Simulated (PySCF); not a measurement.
# NMR shielding calculation, with input and output: C₉H₁₈F₂

- system: C₉H₁₈F₂
- method: GIAO PBE0/6-31G* NMR shielding, non-relativistic, gas phase (PySCF 2.14.0)

The geometry comes from this level: GFN2-xTB. Figures and captions count atoms from 1; the log counts them from 0 in places.

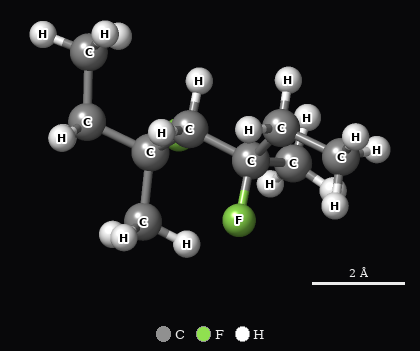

Fig. 1: The structure (ball-and-stick view, seen at a tilt).

### Key numbers

| quantity | value |
| --- | --- |
| outcome | converged |
| total energy | −552.867117 hartree |
| HOMO | −8.02 eV |
| LUMO | 2.39 eV |
| dipole moment | 1.40 D |
| isotropic shielding, C | 104.3 to 186.9 ppm |
| isotropic shielding, F | 378.1 to 378.3 ppm |
| isotropic shielding, H | 30.1 to 31.6 ppm |
| hardware | 1 CPU thread, shared host |
| wall time | 39 s |
| peak memory | 0.97 GiB |

### The input
```
{"job": {"xc": "PBE0", "basis": "6-31G*", "kind": "nmr", "pop": false}, "charge": 0, "multiplicity": 1}
C     -2.842948     1.785177    -0.150082
C     -2.753207     0.309298     0.224456
C     -1.464526    -0.387096    -0.245618
C     -1.507946    -1.861210     0.140218
F     -1.464262    -0.315435    -1.643790
C     -0.224357     0.357687     0.269744
C      1.160027    -0.284150     0.078010
C      1.460070    -0.664231    -1.365530
F      1.213098    -1.447830     0.852031
C      2.220053     0.669188     0.658138
C      3.639833     0.115003     0.601324
H     -2.642785     1.914352    -1.211048
H     -2.136871     2.385434     0.418111
H     -3.844078     2.155774     0.056980
H     -3.590185    -0.218140    -0.238311
H     -2.836563     0.189563     1.305483
H     -1.441077    -1.961675     1.219032
H     -0.683560    -2.406571    -0.307947
H     -2.440273    -2.303361    -0.204012
H     -0.194037     1.327492    -0.227763
H     -0.367525     0.521863     1.339674
H      2.392716    -1.219364    -1.414147
H      0.672632    -1.285414    -1.779184
H      1.542972     0.234628    -1.969325
H      2.169435     1.616318     0.119299
H      1.959902     0.858024     1.702313
H      4.307125     0.755271     1.173335
H      3.669919    -0.883636     1.030091
H      4.006509     0.070991    -0.420624
```

The first line tells a small driver script what to run in PySCF; the rest is the geometry in Å.

Launched with:
```bash
OMP_NUM_THREADS=1 python <driver script> task.json out
```

### What the program printed
```
coarse grid: 23112 points
cycle   1  E = -552.7915757839  dE =  9.806e-01  |g| = 8.181e-01  |ddm| = 4.497e+00
cycle   2  E = -552.7362637663  dE =  5.531e-02  |g| = 1.031e+00  |ddm| = 1.481e+00
cycle   3  E = -552.9278260137  dE = -1.916e-01  |g| = 1.121e-01  |ddm| = 8.381e-01
cycle   4  E = -552.9303218272  dE = -2.496e-03  |g| = 3.038e-02  |ddm| = 1.211e-01
cycle   5  E = -552.9305313602  dE = -2.095e-04  |g| = 3.400e-03  |ddm| = 3.048e-02
cycle   6  E = -552.9305335917  dE = -2.231e-06  |g| = 1.136e-03  |ddm| = 4.150e-03
final grid: 220776 points
cycle   7  E = -552.8670747218  dE = -9.619e-05  |g| = 1.300e-02  |ddm| = 4.907e-02
cycle   8  E = -552.8670570466  dE =  1.768e-05  |g| = 1.642e-02  |ddm| = 2.687e-02
cycle   9  E = -552.8671161589  dE = -5.911e-05  |g| = 1.799e-03  |ddm| = 1.421e-02
cycle  10  E = -552.8671167186  dE = -5.597e-07  |g| = 3.091e-04  |ddm| = 1.599e-03
cycle  11  E = -552.8671167364  dE = -1.780e-08  |g| = 5.627e-05  |ddm| = 2.764e-04
cycle  12  E = -552.8671167370  dE = -6.214e-10  |g| = 2.638e-05  |ddm| = 8.221e-05
```

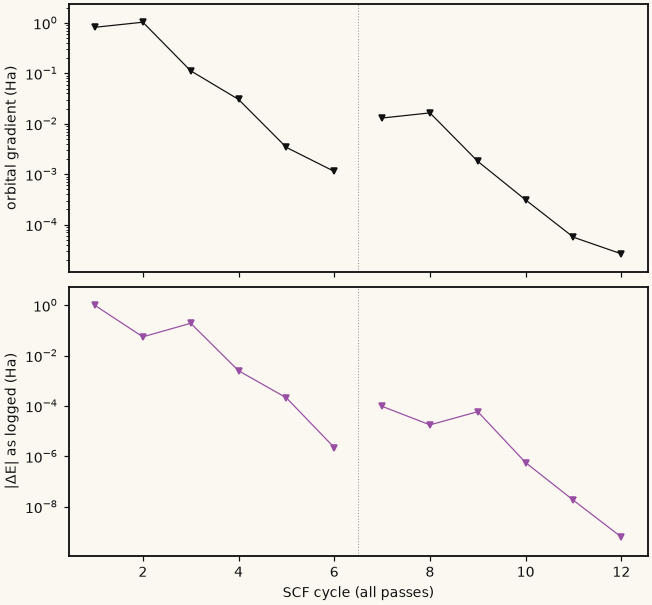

Fig. 2: Convergence of the self-consistent field: orbital gradient and size of the energy change against the SCF cycle. The dotted line marks the change from a coarse to the final integration grid. The first 6 cycles use a coarse grid, the final grid takes over at cycle 7, and the field converges after 12 cycles in all.

```
converged SCF energy = -552.8671167370

GIAO shielding tensors (ppm)
atom      isotropic    diamagn.    paramagn.     s11        s22        s33       span
  0 C      186.609     247.496     -60.887    179.023    186.676    194.128     15.105
  1 C      158.294     245.842     -87.547    145.382    148.995    180.506     35.124
  2 C      104.571     234.795    -130.225     79.320     81.749    152.643     73.323
  3 C      169.018     251.513     -82.494    158.847    160.038    188.170     29.323
  4 F      378.082     474.658     -96.576    347.082    374.773    412.391     65.309
  5 C      148.923     252.679    -103.757    134.829    146.692    165.247     30.418
  6 C      104.341     236.096    -131.755     78.525     82.189    152.309     73.784
  7 C      175.281     252.712     -77.431    161.206    173.832    190.804     29.598
  8 F      378.314     474.318     -96.004    345.250    363.242    426.450     81.201
  9 C      158.758     249.297     -90.539    146.002    150.059    180.213     34.211
 10 C      186.878     245.550     -58.672    179.700    185.984    194.950     15.250
 11 H       31.076      30.119       0.957     26.551     30.656     36.021      9.469
 12 H       31.437      30.683       0.754     26.279     31.595     36.438     10.159
 13 H       31.519      28.982       2.537     26.576     28.916     39.067     12.490
 14 H       30.556      30.769      -0.213     25.401     31.143     35.125      9.725
 15 H       30.844      31.036      -0.192     26.783     30.787     34.962      8.179
 16 H       31.205      31.919      -0.713     27.715     29.825     36.076      8.361
 17 H       30.146      32.139      -1.993     25.033     31.644     33.762      8.730
 18 H       31.132      31.052       0.080     27.032     29.824     36.541      9.509
 19 H       30.290      35.052      -4.762     24.920     31.102     34.847      9.927
 20 H       30.769      34.625      -3.856     25.960     32.505     33.841      7.880
 21 H       30.800      32.156      -1.357     26.076     30.700     35.623      9.547
 22 H       30.117      32.591      -2.474     24.786     31.570     33.996      9.210
 23 H       31.634      32.579      -0.944     28.210     29.447     37.246      9.037
 24 H       30.901      32.520      -1.619     26.139     31.708     34.856      8.717
 25 H       30.565      32.570      -2.006     25.234     32.202     34.259      9.025
 26 H       31.515      28.286       3.229     26.568     29.050     38.926     12.358
 27 H       31.045      29.173       1.872     26.087     30.688     36.361     10.274
 28 H       31.305      29.394       1.911     26.317     30.728     36.869     10.553
```

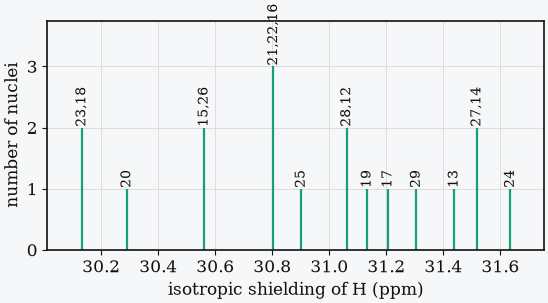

Fig. 3: Isotropic shieldings of the hydrogen nuclei in this fixed geometry, labelled by atom number; shielding grows to the right, so chemical shift grows to the left. The least shielded is H23 (30.1 ppm), the most shielded H24 (31.6 ppm).

Hardware used: one thread of Intel Xeon Platinum 8488C. The machine was shared with other jobs.
